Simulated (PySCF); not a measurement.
# C₄H₁₀Si: core binding energies at several levels of theory, part 2 of 4

PySCF 2.14.0. Atoms count from 0. The steps go on from the part before.

## (5) X-ray photoelectron lines: PBE0, X2C

What the job is given:

```
{"job": {"kind": "xps", "xc": "PBE0"}, "charge": 0, "multiplicity": 1}
C      2.358616    -1.062576    -0.424704
C      2.071937     0.239193    -0.542970
Si     0.342829     0.952832    -0.434476
C     -0.927406    -0.380995    -0.030689
C     -2.360512     0.133414     0.071987
H      3.385236    -1.442959    -0.485927
H      1.580507    -1.816618    -0.260099
H      2.909540     0.932146    -0.702298
H      0.319779     2.019718     0.619362
H     -0.013368     1.622257    -1.728812
H     -0.854599    -1.162416    -0.807545
H     -0.619510    -0.861772     0.914208
H     -3.068252    -0.675972     0.311371
H     -2.695101     0.591796    -0.872365
H     -2.461339     0.898876     0.857781
```

Level: delta-SCF UKS PBE0, pcX-2 on the ionised atom, pcseg-1 elsewhere, spin-free X2C.

Log:

```text
ground state, core basis on atom 0 (C), 155 functions
  cycle   1  E = -448.13902736  |g| = 3.68e-01
  cycle   2  E = -448.13122478  |g| = 4.07e-01
  cycle   3  E = -448.17615285  |g| = 2.35e-02
  cycle   4  E = -448.17626091  |g| = 1.47e-02
  cycle   5  E = -448.17631357  |g| = 3.55e-03
  cycle   6  E = -448.17631656  |g| = 1.64e-03
  cycle   7  E = -448.17631615  |g| = 1.68e-04
  E(ground) = -448.17648729 Eh
hole in C 1s of atom 0
  cycle   1  E = -436.94605514  |g| = 1.51e+00
  cycle   2  E = -436.30213186  |g| = 1.75e+00
  cycle   3  E = -437.46853959  |g| = 3.04e-01
  cycle   4  E = -437.51436299  |g| = 8.41e-02
  cycle   5  E = -437.51847160  |g| = 1.92e-02
  cycle   6  E = -437.51871017  |g| = 6.89e-03
  cycle   7  E = -437.51877108  |g| = 3.89e-03
  cycle   8  E = -437.51880860  |g| = 2.19e-03
  cycle   9  E = -437.51882369  |g| = 1.27e-03
  cycle  10  E = -437.51882655  |g| = 4.64e-04
  E(ion) = -437.51904234 Eh   <S^2> = 0.7827   hole on atom = 1.000   binding energy = 290.004 eV
ground state, core basis on atom 1 (C), 155 functions
  cycle   1  E = -448.17700351  |g| = 5.90e-02
  cycle   2  E = -448.17686721  |g| = 2.84e-02
  cycle   3  E = -448.17680696  |g| = 3.20e-02
  cycle   4  E = -448.17707703  |g| = 8.17e-04
  cycle   5  E = -448.17707660  |g| = 1.44e-04
  E(ground) = -448.17722804 Eh
hole in C 1s of atom 1
  cycle   1  E = -436.95766653  |g| = 1.52e+00
  cycle   2  E = -436.39527536  |g| = 1.74e+00
  cycle   3  E = -437.46549979  |g| = 3.82e-01
  cycle   4  E = -437.51480146  |g| = 1.85e-01
  cycle   5  E = -437.53247131  |g| = 2.64e-02
  cycle   6  E = -437.53291734  |g| = 5.96e-03
  cycle   7  E = -437.53300388  |g| = 4.10e-03
  cycle   8  E = -437.53305631  |g| = 2.65e-03
  cycle   9  E = -437.53308669  |g| = 1.08e-03
  cycle  10  E = -437.53308879  |g| = 3.44e-04
  E(ion) = -437.53325348 Eh   <S^2> = 0.7892   hole on atom = 1.000   binding energy = 289.637 eV
ground state, core basis on atom 2 (Si), 166 functions
  cycle   1  E = -448.24241717  |g| = 2.08e-01
  cycle   2  E = -448.24246207  |g| = 2.95e-02
  cycle   3  E = -448.24243341  |g| = 2.64e-02
  cycle   4  E = -448.24257294  |g| = 7.98e-03
  cycle   5  E = -448.24258882  |g| = 1.16e-03
  cycle   6  E = -448.24258913  |g| = 1.29e-04
  E(ground) = -448.24281461 Eh
hole in Si 1s of atom 2
  cycle   1  E = -379.40108679  |g| = 4.39e+00
  cycle   2  E = -379.80140438  |g| = 1.90e+00
  cycle   3  E = -380.28557728  |g| = 5.95e-01
  cycle   4  E = -380.43414231  |g| = 2.91e-01
  cycle   5  E = -380.47779098  |g| = 9.94e-02
  cycle   6  E = -380.48283536  |g| = 1.35e-02
  cycle   7  E = -380.48291822  |g| = 5.19e-03
  cycle   8  E = -380.48293410  |g| = 5.61e-04
  cycle   9  E = -380.48293454  |g| = 2.10e-04
  E(ion) = -380.48309140 Eh   <S^2> = 0.7519   hole on atom = 1.000   binding energy = 1843.836 eV
hole in Si 2p of atom 2
  cycle   1  E = -444.01160755  |g| = 1.23e+00
  cycle   2  E = -444.02342678  |g| = 9.52e-01
  cycle   3  E = -444.31155126  |g| = 2.33e-01
  cycle   4  E = -444.33696760  |g| = 1.11e-01
  cycle   5  E = -444.34299193  |g| = 3.35e-02
  cycle   6  E = -444.34356744  |g| = 6.71e-03
  cycle   7  E = -444.34359292  |g| = 9.14e-04
  cycle   8  E = -444.34359372  |g| = 3.83e-04
  E(ion) = -444.34378595 Eh   <S^2> = 0.7528   hole on atom = 1.002   binding energy = 106.098 eV
  2p3/2 = 105.900 eV   2p1/2 = 106.516 eV
ground state, core basis on atom 3 (C), 155 functions
  cycle   1  E = -448.17596885  |g| = 5.87e-02
  cycle   2  E = -448.17596578  |g| = 1.62e-02
  cycle   3  E = -448.17596914  |g| = 1.62e-02
  cycle   4  E = -448.17603599  |g| = 1.81e-03
  cycle   5  E = -448.17603625  |g| = 5.25e-04
  cycle   6  E = -448.17603732  |g| = 4.44e-05
  E(ground) = -448.17613223 Eh
hole in C 1s of atom 3
  cycle   1  E = -436.96253730  |g| = 1.52e+00
  cycle   2  E = -436.54877483  |g| = 1.64e+00
  cycle   3  E = -437.50240390  |g| = 2.52e-01
  cycle   4  E = -437.52754112  |g| = 6.22e-02
  cycle   5  E = -437.52886834  |g| = 3.58e-02
  cycle   6  E = -437.52952672  |g| = 6.74e-03
  cycle   7  E = -437.52955272  |g| = 2.36e-03
  cycle   8  E = -437.52955899  |g| = 7.90e-04
  cycle   9  E = -437.52956019  |g| = 2.68e-04
  E(ion) = -437.52966719 Eh   <S^2> = 0.7633   hole on atom = 1.000   binding energy = 289.705 eV
ground state, core basis on atom 4 (C), 155 functions
  cycle   1  E = -448.17501148  |g| = 5.85e-02
  cycle   2  E = -448.17499796  |g| = 1.64e-02
  cycle   3  E = -448.17500374  |g| = 1.53e-02
  cycle   4  E = -448.17506151  |g| = 9.73e-04
  cycle   5  E = -448.17506162  |g| = 2.28e-04
  E(ground) = -448.17521754 Eh
hole in C 1s of atom 4
  cycle   1  E = -436.95903379  |g| = 1.51e+00
  cycle   2  E = -436.65937108  |g| = 1.55e+00
  cycle   3  E = -437.48622528  |g| = 2.38e-01
  cycle   4  E = -437.50795813  |g| = 5.22e-02
  cycle   5  E = -437.50892970  |g| = 3.03e-02
  cycle   6  E = -437.50940474  |g| = 6.42e-03
  cycle   7  E = -437.50943056  |g| = 2.37e-03
  cycle   8  E = -437.50943557  |g| = 9.31e-04
  cycle   9  E = -437.50943696  |g| = 2.75e-04
  E(ion) = -437.50961915 Eh   <S^2> = 0.7630   hole on atom = 1.000   binding energy = 290.226 eV
```

Run time: 49 s. Hardware: 1 thread of Arm Neoverse V1, shared host; peak memory 0.64 GiB.

The holes in one table. −ε is the ground-state orbital energy:

```tsv
hole	stands for	environment	ΔSCF (eV; 2p as the shell's mean)	−ε (eV)	⟨S²⟩
C1s on C0	C0	terminal =CH2 carbon	290.00	278.6	0.783
C1s on C1	C1	alkene CH	289.64	278.3	0.789
Si1s on Si2	Si2	silicon bonded to 2 C, 2 H	1843.84	1806.2	0.752
Si2p on Si2	Si2	silicon bonded to 2 C, 2 H	106.11	99.1	0.753
C1s on C3	C3	sp3 CH2 bonded to Si	289.71	278.2	0.763
C1s on C4	C4	methyl carbon	290.23	278.2	0.763
```

With the spin-orbit splitting: Si2 2p3/2 105.90, 2p1/2 106.52 eV. The table gives each 2p level as the mean over the whole 2p shell (two parts 2p3/2, one part 2p1/2), which differs a little from the single hole in the log.

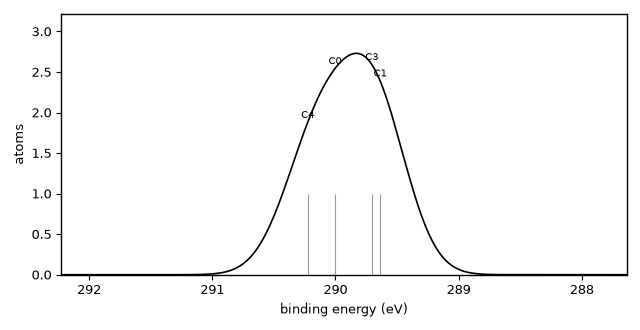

The C1s photoelectron lines, weighted by the number of atoms. Lines are broadened to a width of 0.60 eV (Gaussian).

## (6) Core-electron binding energies: PBE, X2C

Settings changed since step 5:

```diff
@@ -1,2 +1,2 @@
-{"job": {"kind": "xps", "xc": "PBE0"}, "charge": 0, "multiplicity": 1}
+{"job": {"kind": "xps", "xc": "PBE"}, "charge": 0, "multiplicity": 1}
 C      2.358616    -1.062576    -0.424704
```

With the program's defaults for keys left out, this is: delta-SCF UKS PBE, pcX-2 on the ionised atom, pcseg-1 elsewhere, spin-free X2C.

Log:

```text
ground state, core basis on atom 0 (C), 155 functions
  cycle   1  E = -448.03289659  |g| = 5.57e-01
  cycle   2  E = -447.90576615  |g| = 8.71e-01
  cycle   3  E = -448.12040531  |g| = 5.22e-02
  cycle   4  E = -448.12111735  |g| = 2.87e-02
  cycle   5  E = -448.12130248  |g| = 1.07e-02
  cycle   6  E = -448.12132714  |g| = 6.00e-03
  cycle   7  E = -448.12133781  |g| = 6.94e-04
  cycle   8  E = -448.12133785  |g| = 1.77e-04
  E(ground) = -448.12151566 Eh
hole in C 1s of atom 0
  cycle   1  E = -436.90545818  |g| = 1.52e+00
  cycle   2  E = -434.68327791  |g| = 2.29e+00
  cycle   3  E = -437.13517373  |g| = 7.33e-01
  cycle   4  E = -437.33493058  |g| = 5.42e-01
  cycle   5  E = -437.46232107  |g| = 1.78e-01
  cycle   6  E = -437.47612739  |g| = 6.17e-02
  cycle   7  E = -437.47814758  |g| = 1.36e-02
  cycle   8  E = -437.47826066  |g| = 4.72e-03
  cycle   9  E = -437.47827486  |g| = 1.43e-03
  cycle  10  E = -437.47827653  |g| = 6.86e-04
  cycle  11  E = -437.47827683  |g| = 3.02e-04
  E(ion) = -437.47853508 Eh   <S^2> = 0.7714   hole on atom = 1.000   binding energy = 289.610 eV
ground state, core basis on atom 1 (C), 155 functions
  cycle   1  E = -448.12161285  |g| = 7.36e-02
  cycle   2  E = -448.12091801  |g| = 5.46e-02
  cycle   3  E = -448.12035955  |g| = 7.05e-02
  cycle   4  E = -448.12172589  |g| = 5.11e-03
  cycle   5  E = -448.12173428  |g| = 3.89e-04
  E(ground) = -448.12188423 Eh
hole in C 1s of atom 1
  cycle   1  E = -436.91507818  |g| = 1.53e+00
  cycle   2  E = -434.22542295  |g| = 2.41e+00
  cycle   3  E = -437.15059370  |g| = 7.22e-01
  cycle   4  E = -437.36840235  |g| = 5.03e-01
  cycle   5  E = -437.47018356  |g| = 1.98e-01
  cycle   6  E = -437.48689850  |g| = 7.91e-02
  cycle   7  E = -437.49036678  |g| = 1.38e-02
  cycle   8  E = -437.49048844  |g| = 4.85e-03
  cycle   9  E = -437.49050182  |g| = 2.06e-03
  cycle  10  E = -437.49050601  |g| = 6.77e-04
  cycle  11  E = -437.49050787  |g| = 3.05e-04
  E(ion) = -437.49069922 Eh   <S^2> = 0.7747   hole on atom = 1.000   binding energy = 289.289 eV
ground state, core basis on atom 2 (Si), 166 functions
  cycle   1  E = -448.18794739  |g| = 2.67e-01
  cycle   2  E = -448.18792971  |g| = 4.52e-02
  cycle   3  E = -448.18767292  |g| = 4.78e-02
  cycle   4  E = -448.18802709  |g| = 2.34e-02
  cycle   5  E = -448.18817355  |g| = 3.88e-03
  cycle   6  E = -448.18817761  |g| = 5.63e-04
  cycle   7  E = -448.18817807  |g| = 1.17e-04
  E(ground) = -448.18845040 Eh
hole in Si 1s of atom 2
  cycle   1  E = -379.37957260  |g| = 4.42e+00
  cycle   2  E = -379.14629784  |g| = 2.40e+00
  cycle   3  E = -379.74909158  |g| = 1.07e+00
  cycle   4  E = -380.25152646  |g| = 5.96e-01
  cycle   5  E = -380.42249080  |g| = 2.96e-01
  cycle   6  E = -380.46919057  |g| = 4.73e-02
  cycle   7  E = -380.47008650  |g| = 2.41e-02
  cycle   8  E = -380.47043470  |g| = 3.09e-03
  cycle   9  E = -380.47044003  |g| = 9.18e-04
  cycle  10  E = -380.47044071  |g| = 3.80e-04
  E(ion) = -380.47062606 Eh   <S^2> = 0.7514   hole on atom = 1.000   binding energy = 1842.696 eV
hole in Si 2p of atom 2
  cycle   1  E = -443.96611164  |g| = 1.24e+00
  cycle   2  E = -443.61561611  |g| = 1.31e+00
  cycle   3  E = -444.17527843  |g| = 4.49e-01
  cycle   4  E = -444.26487804  |g| = 2.52e-01
  cycle   5  E = -444.29699116  |g| = 8.51e-02
  cycle   6  E = -444.30064699  |g| = 2.39e-02
  cycle   7  E = -444.30098379  |g| = 2.31e-03
  cycle   8  E = -444.30098584  |g| = 1.19e-03
  cycle   9  E = -444.30098639  |g| = 3.82e-04
  E(ion) = -444.30121624 Eh   <S^2> = 0.7517   hole on atom = 1.002   binding energy = 105.777 eV
  2p3/2 = 105.577 eV   2p1/2 = 106.200 eV
ground state, core basis on atom 3 (C), 155 functions
  cycle   1  E = -448.12050045  |g| = 7.38e-02
  cycle   2  E = -448.12038072  |g| = 2.96e-02
  cycle   3  E = -448.12031586  |g| = 3.42e-02
  cycle   4  E = -448.12061914  |g| = 6.59e-03
  cycle   5  E = -448.12063190  |g| = 2.31e-03
  cycle   6  E = -448.12063135  |g| = 1.92e-04
  E(ground) = -448.12074298 Eh
hole in C 1s of atom 3
  cycle   1  E = -436.91844384  |g| = 1.53e+00
  cycle   2  E = -435.84488341  |g| = 2.09e+00
  cycle   3  E = -437.43136874  |g| = 3.48e-01
  cycle   4  E = -437.47318062  |g| = 1.57e-01
  cycle   5  E = -437.48140900  |g| = 1.00e-01
  cycle   6  E = -437.48650116  |g| = 2.68e-02
  cycle   7  E = -437.48690931  |g| = 4.30e-03
  cycle   8  E = -437.48691961  |g| = 1.20e-03
  cycle   9  E = -437.48692146  |g| = 4.52e-04
  E(ion) = -437.48705803 Eh   <S^2> = 0.7608   hole on atom = 1.000   binding energy = 289.357 eV
ground state, core basis on atom 4 (C), 155 functions
  cycle   1  E = -448.11997503  |g| = 7.27e-02
  cycle   2  E = -448.11990480  |g| = 2.35e-02
  cycle   3  E = -448.11982924  |g| = 2.90e-02
  cycle   4  E = -448.12003002  |g| = 2.25e-03
  cycle   5  E = -448.12003232  |g| = 9.16e-04
  cycle   6  E = -448.12003345  |g| = 2.33e-04
  E(ground) = -448.12019971 Eh
hole in C 1s of atom 4
  cycle   1  E = -436.91585156  |g| = 1.52e+00
  cycle   2  E = -435.09497310  |g| = 2.26e+00
  cycle   3  E = -437.31129559  |g| = 5.15e-01
  cycle   4  E = -437.40832911  |g| = 3.18e-01
  cycle   5  E = -437.45679161  |g| = 1.43e-01
  cycle   6  E = -437.46462293  |g| = 7.45e-02
  cycle   7  E = -437.46771110  |g| = 1.03e-02
  cycle   8  E = -437.46777377  |g| = 3.71e-03
  cycle   9  E = -437.46778252  |g| = 1.41e-03
  cycle  10  E = -437.46778291  |g| = 6.53e-04
  cycle  11  E = -437.46778357  |g| = 1.57e-04
  E(ion) = -437.46798889 Eh   <S^2> = 0.7606   hole on atom = 1.000   binding energy = 289.861 eV
```

Run time: 28 s. Hardware: 1 thread of Arm Neoverse V1, shared host; peak memory 0.64 GiB.

Binding energies by hole, beside the orbital energy of the ground state; the difference holds orbital relaxation and, for a density functional, its self-interaction error:

```tsv
hole	stands for	environment	ΔSCF (eV; 2p as the shell's mean)	−ε (eV)	⟨S²⟩
C1s on C0	C0	terminal =CH2 carbon	289.61	269.3	0.771
C1s on C1	C1	alkene CH	289.29	269.1	0.775
Si1s on Si2	Si2	silicon bonded to 2 C, 2 H	1842.70	1783.1	0.751
Si2p on Si2	Si2	silicon bonded to 2 C, 2 H	105.78	93.7	0.752
C1s on C3	C3	sp3 CH2 bonded to Si	289.36	268.9	0.761
C1s on C4	C4	methyl carbon	289.86	269.0	0.761
```

With the spin-orbit splitting: Si2 2p3/2 105.58, 2p1/2 106.20 eV. The table gives each 2p level as the mean over the whole 2p shell (two parts 2p3/2, one part 2p1/2), which differs a little from the single hole in the log.

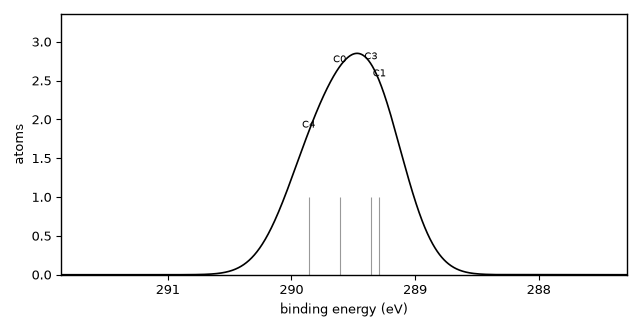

The C1s photoelectron lines, weighted by the number of atoms. Lines are broadened to a width of 0.60 eV (Gaussian).

[end of part 2 of 4]
